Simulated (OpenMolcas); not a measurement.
# HOF (hypofluorous acid): a chain of runs

We compute the energy (HF/aug-cc-pVDZ), then the energy (CASSCF(10,10)/aug-cc-pVDZ), then a single-point energy (CASPT2(10,10)/aug-cc-pVDZ) of HOF (hypofluorous acid). 

The results are computed with OpenMolcas 26.06.

## (1) The system as given

HOF: 3 atoms, total charge 0, spin state singlet. As SMILES, `OF`. Geometry: relaxed at GFN2-xTB.

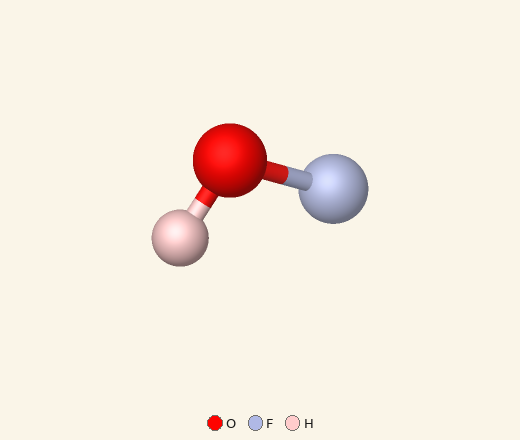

The structure, seen from a chosen angle (oxygen red, fluorine light blue, hydrogen pink).

## (2) The energy at HF/aug-cc-pVDZ (run 1)

step1.inp reads:

```
* FHO Hartree-Fock
&GATEWAY
COORD
3
bohr
O      0.78315920    -0.37254061     0.39457481
F     -0.40062194     1.92835213    -0.00910848
H     -0.38253726    -1.55581152    -0.38546633
BASIS = aug-cc-pVDZ
GROUP = NoSym
&SEWARD
&SCF
PRORBITALS = 0
```

On the command line:

```bash
export MOLCAS_MEM=1860
pymolcas step1.inp > step1.log
```

What it wrote:

```text
--- Start Module: gateway ---
[...]
--- Stop Module: gateway /rc=_RC_ALL_IS_WELL_ ---
--- Start Module: seward ---
[...]
      Basis functions           55
--- Stop Module: seward /rc=_RC_ALL_IS_WELL_ ---
--- Start Module: scf ---
[...]
       Convergence after  11 Iterations
[...]
::    Total SCF energy                               -174.7636240744
[...]
      Total spin, S                                     0.0000000000
[...]
      Total electronic charge=   18.000000
      Total            charge=   -0.000000
[...]
      Dipole Moment (debye):
      Origin of the operator (angstrom)=    0.0666    0.4279    0.0845
                   X= -8.5967E-01               Y= -1.8432E+00               Z= -6.8291E-01           Total=  2.1454E+00
      Quadrupole Moment (debye*angstrom):
[...]
--- Stop Module: scf /rc=_RC_ALL_IS_WELL_ ---
[...]
```

It took 1.5 s on 1 thread of Intel Xeon 6975P-C (Granite Rapids), shared host; peak memory 0.39 GiB.

## (3) A single-point energy at CASSCF(10,10)/aug-cc-pVDZ (run 2)

step2.inp reads:

```
&GATEWAY
 Coord
 3
 bohr
 O      0.78315920    -0.37254061     0.39457481
 F     -0.40062194     1.92835213    -0.00910848
 H     -0.38253726    -1.55581152    -0.38546633
 Basis = aug-cc-pVDZ
 Group = NoSym

&SEWARD

&RASSCF
 FileOrb = $CurrDir/step1.ScfOrb
 Spin = 1
 Nactel = 10 0 0
 Inactive = 4
 Ras2 = 10
 OrbListing = Nothing
```

On the command line:

```bash
export MOLCAS_MEM=1860
pymolcas step2.inp > step2.log
```

What it wrote:

```text
--- Start Module: gateway ---
[...]
--- Stop Module: gateway /rc=_RC_ALL_IS_WELL_ ---
--- Start Module: seward ---
[...]
      Basis functions           55
--- Stop Module: seward /rc=_RC_ALL_IS_WELL_ ---
--- Start Module: rasscf ---
[...]
      Number of active orbitals                 10
[...]
      Spin quantum number                      0.0
[...]
      Active orbitals                           10
[...]
      Number of CSFs                         19404
[...]
      Number of root(s) required                 1
[...]
      Convergence after 52 iterations
[...]
      printout of CI-coefficients larger than  0.05 for root  1
      energy=    -174.935269
      conf/sym  1111111111     Coeff  Weight
             1  2222200000   0.96655 0.93421
           107  2220200200  -0.08267 0.00683
           164  2202202000  -0.14881 0.02214
           266  22u2u0d0d0   0.05512 0.00304
      Natural orbitals and occupation numbers for root  1
      sym 1:   1.985473   1.987677   1.937774   1.973983   1.979323   0.012120   0.065431   0.025034   0.018411   0.014774
      ************************************************************************************************************************
      *                                                    Final results                                                     *
[...]
::    RASSCF root number  1 Total energy:   -174.93526871
[...]
      Total electronic charge=   18.000000
      Total            charge=   -0.000000
[...]
      Dipole Moment (debye):
      Origin of the operator (angstrom)=    0.0666    0.4279    0.0845
                   X= -8.2835E-01               Y= -1.5416E+00               Z= -6.3323E-01           Total=  1.8611E+00
      Quadrupole Moment (debye*angstrom):
[...]
--- Stop Module: rasscf /rc=_RC_ALL_IS_WELL_ ---
[...]
```

It took 12 s on 1 thread of Intel Xeon 6975P-C (Granite Rapids), shared host; peak memory 0.39 GiB.

## (4) The energy at CASPT2(10,10)/aug-cc-pVDZ (ipea shift 0.25 Eh, pt2 variant SS) (run 3)

step3.inp reads:

```
&GATEWAY
Coord
3
bohr
O      0.78315920    -0.37254061     0.39457481
F     -0.40062194     1.92835213    -0.00910848
H     -0.38253726    -1.55581152    -0.38546633
Basis = aug-cc-pVDZ
Group = NoSym
&SEWARD
&RASSCF
FileOrb = $CurrDir/step2.RasOrb
Spin = 1
Nactel = 10 0 0
Inactive = 4
Ras2 = 10
OrbListing = Nothing
&CASPT2
Imaginary = 0.2
```

On the command line:

```bash
export MOLCAS_MEM=1860
pymolcas step3.inp > step3.log
```

What it wrote:

```text
--- Start Module: gateway ---
[...]
--- Stop Module: gateway /rc=_RC_ALL_IS_WELL_ ---
[...]
      Basis functions           55
[...]
--- Start Module: rasscf ---
[...]
      Number of active orbitals                 10
[...]
      Spin quantum number                      0.0
[...]
      Active orbitals                           10
[...]
      Number of CSFs                         19404
[...]
      Number of root(s) required                 1
[...]
      Convergence after  7 iterations
[...]
      printout of CI-coefficients larger than  0.05 for root  1
      energy=    -174.935269
      conf/sym  1111111111     Coeff  Weight
             1  2222200000   0.96655 0.93421
           107  2220200200  -0.08268 0.00684
           164  2202202000  -0.14881 0.02214
           266  22u2u0d0d0   0.05512 0.00304
      Natural orbitals and occupation numbers for root  1
      sym 1:   1.985473   1.987677   1.937775   1.973981   1.979322   0.012121   0.065430   0.025036   0.018412   0.014774
      ************************************************************************************************************************
      *                                                    Final results                                                     *
[...]
::    RASSCF root number  1 Total energy:   -174.93526873
[...]
      Total electronic charge=   18.000000
      Total            charge=   -0.000000
[...]
      Dipole Moment (debye):
      Origin of the operator (angstrom)=    0.0666    0.4279    0.0845
                   X= -8.2848E-01               Y= -1.5416E+00               Z= -6.3311E-01           Total=  1.8611E+00
      Quadrupole Moment (debye*angstrom):
[...]
      E2 (Variational):          -0.2404777064
      Total energy:            -175.1757464354
[...]
      Reference weight:           0.95404
[...]
::    CASPT2 Root  1     Total energy:   -175.17574644
[...]
```

It took 9.3 s on 1 thread of Intel Xeon 6975P-C (Granite Rapids), shared host; peak memory 0.39 GiB.

## (5) Results

| quantity | value |
| --- | --- |
| run 1, HF/aug-cc-pVDZ: total energy | -174.76362 Eh |
| run 1, HF/aug-cc-pVDZ: dipole moment | 2.15 D |
| run 1, HF/aug-cc-pVDZ: HOMO energy | -14.61 eV |
| run 1, HF/aug-cc-pVDZ: LUMO energy | 0.94 eV |
| run 1, HF/aug-cc-pVDZ: HOMO–LUMO gap | 15.55 eV |
| run 2, CASSCF(10,10)/aug-cc-pVDZ: total energy | -174.93527 Eh |
| run 2, CASSCF(10,10)/aug-cc-pVDZ: dipole moment (CASSCF density) | 1.86 D |
| run 3, CASPT2(10,10)/aug-cc-pVDZ: total energy | -175.17575 Eh |
| run 3, CASPT2(10,10)/aug-cc-pVDZ: dipole moment (CASSCF density) | 1.86 D |

Mulliken charges (run 1, HF/aug-cc-pVDZ) run from -0.33 on F2 to +0.27 on H3; in a basis this large or diffuse they mean little.
